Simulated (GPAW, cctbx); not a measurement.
# What bonds do to a routine refinement of TiS₂

TiS₂, trigonal, space group P3̄m1 (No. 164); a = 3.414 Å and c = 6.196 Å. X-ray intensities were simulated from a PBE density from GPAW (a 450 eV cutoff and 6 × 6 × 3 k-points), with known thermal motion and noise (60,000 counts for the strongest reflection, and 1.5 % on top), and then refined in cctbx with spherical atoms, as is usual. The goodness of fit tells how far the misfit exceeds the noise, for three ranges of the data; d is the spacing of the reflecting planes.

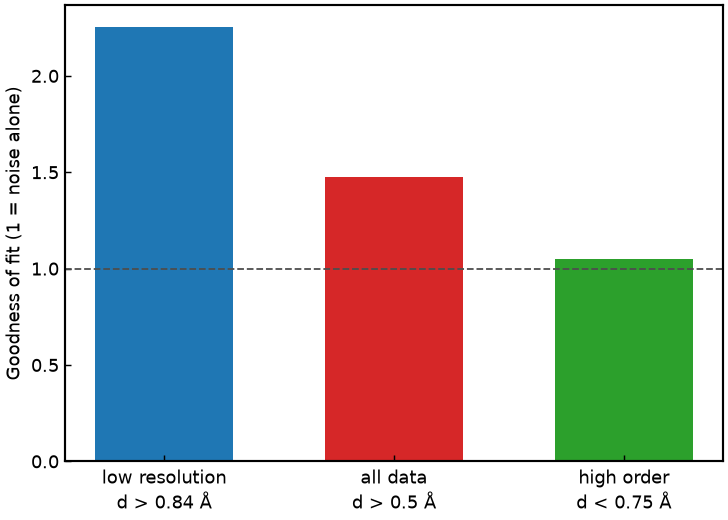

With the low-resolution data alone the goodness of fit is 2.3, with the high-order data 1.1. The shared and shifted outer electrons show at low angles; at high angles the cores do nearly all of the scattering, and they stay spherical. In all three fits the displacement parameters stay within 5 % or three standard uncertainties of the true ones.

Measured cost of the runs behind these results (TiS2), on shared hosts:

| program | run | level | atoms | k-mesh | cutoff | hardware | runs | wall time |
| --- | --- | --- | --- | --- | --- | --- | --- | --- |
| GPAW | SCF and density | PBE | 3 | 6×6×3 | 450 eV | 4 MPI ranks of Arm Neoverse V2 | 1 | 5.1 s |
| cctbx | simulated reflections | – | – | – | – | 1 thread of Arm Neoverse V2 | 1 | 0.23 s |
| cctbx | refinement | – | – | – | – | 1 thread of Arm Neoverse V2 | 3 | 0.28 to 0.3 s each |

Each time is that of one step. Some steps read the files of earlier runs, which need not all be listed here.
